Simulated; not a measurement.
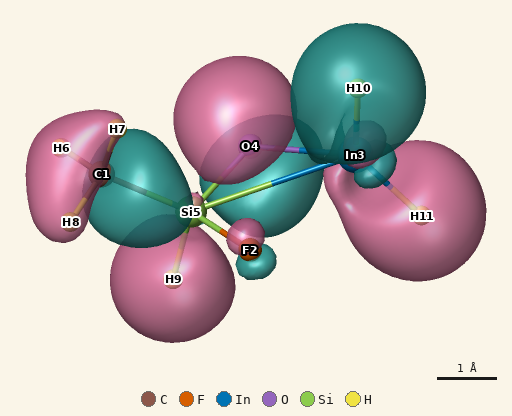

*CH$_{6}$FInOSi. The HOMO at ±0.06 Å⁻³ᐟ² (teal and pink are the two phases), seen at an oblique angle.*

Geometry: PBE0-D3(BJ)/def2-SVP; core potentials replace the inner electrons of In.

Level of theory: isolated molecule in a Gaussian basis; Kohn-Sham density functional theory, functional PBE0.

Input file:

```
crystal:
  periodic: [false, false, false]
  atoms:
    - {symbol: C, position_ang: [-0.951626, 1.046834, -1.374777]}
    - {symbol: F, position_ang: [0.243013, -1.050874, 0.141047]}
    - {symbol: In, position_ang: [2.628661, -0.371746, 0.628845]}
    - {symbol: O, position_ang: [1.907150, 0.300042, -1.205008]}
    - {symbol: Si, position_ang: [0.386029, -0.236939, -1.340965]}
    - {symbol: H, position_ang: [-0.902707, 1.619737, -2.314135]}
    - {symbol: H, position_ang: [-0.834738, 1.752624, -0.538535]}
    - {symbol: H, position_ang: [-1.947693, 0.582073, -1.310294]}
    - {symbol: H, position_ang: [0.174854, -1.289814, -2.372860]}
    - {symbol: H, position_ang: [2.426169, 0.817418, 1.847038]}
    - {symbol: H, position_ang: [3.473431, -1.854135, 0.473246]}
basis:
  gaussian: {orbitals: def2-SVPD}
hamiltonian: {xc: {name: PBE0}}
output: {forces: true, orbitals: {seedname: orbitals}}
```

Run with:

```sh
dft run input.yaml --threads 2 --pin off --max-ram 4350MiB --events-out events.jsonl --progress --plain --runs-dir runs
```

### Where does this orbital lie, and at what energy?

It lies mainly on O4 (about 45 %), In3 (about 10 %), Si5 (about 10 %), H11 (about 10 %), H10 (about 10 %) and C1 (about 10 %). Its energy is −7.89 eV.

Time and hardware: the run behind this (11 atoms in its input) took 4.2 s of wall time on 2 threads of Intel Xeon 6975P-C (Granite Rapids). The host was shared, so the time is rough. The program was a development build.
